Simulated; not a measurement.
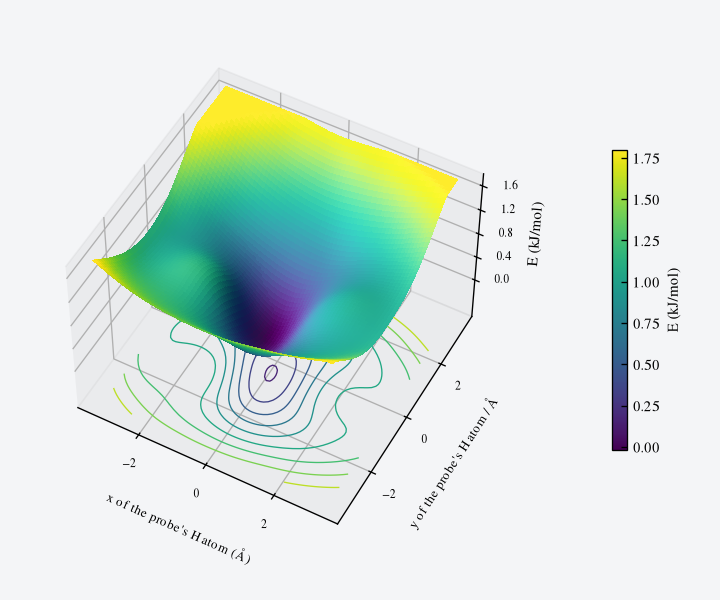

Energy landscape of CH₃BFI (SMILES CB(F)I) with the probe H. The probe is moved over a plane parallel to the molecule's main plane, 3.41 Å above it. First axis: x of the probe's H atom. Second axis: y of the probe's H atom. Nothing is relaxed (molecule and probe rigid). The scan uses an 11 × 11 grid. Points are written as (first, second). Energies: kJ/mol, counted from the lowest grid point. Computed with UKS PBE-D4/def2-SVP.

In the figure: a relief with its contours projected below, any walls above the top of the colour scale cut off. Between grid points the surface is interpolated. 

**Summarise what can be read from the map.**

The lowest grid point is at (0.00 Å, −0.67 Å) [nearest 1 H at 3.14 Å]. It is the only kind of minimum in the scanned range. The highest grid point, (−3.35 Å, 3.35 Å), lies 2.18 kJ/mol above the lowest. Fitted over the points near the minimum, the curvatures are about 0.005 and 0.016 eV/Å² along the soft and the stiff direction.

The input of one point:

```yaml
crystal:
  periodic: [false, false, false]
  atoms:
    - { symbol: C, position_ang: [-1.233614, -1.088321, 0.000456] }
    - { symbol: B, position_ang: [-0.174025, 0.059242, -0.00127] }
    - { symbol: F, position_ang: [-0.549007, 1.335303, 0.0005] }
    - { symbol: I, position_ang: [1.956645, -0.306224, 0.000315] }
    - { symbol: H, position_ang: [-0.806991, -2.106089, -0.033006] }
    - { symbol: H, position_ang: [-1.866101, -0.993596, 0.910623] }
    - { symbol: H, position_ang: [-1.922224, -0.953381, -0.86211] }
    - { symbol: H, position_ang: [0.0, -0.67, 3.41] }
magnetization:
  spin_polarized: true
  initial_magnetization: 1
basis:
  gaussian: { orbitals: def2-SVP }
hamiltonian:
  xc: pbe
  dispersion: d4
output:
  forces: true
```

Time for the 121 points that were run: 11 min on 1 thread of Arm Neoverse V2, on a shared host.
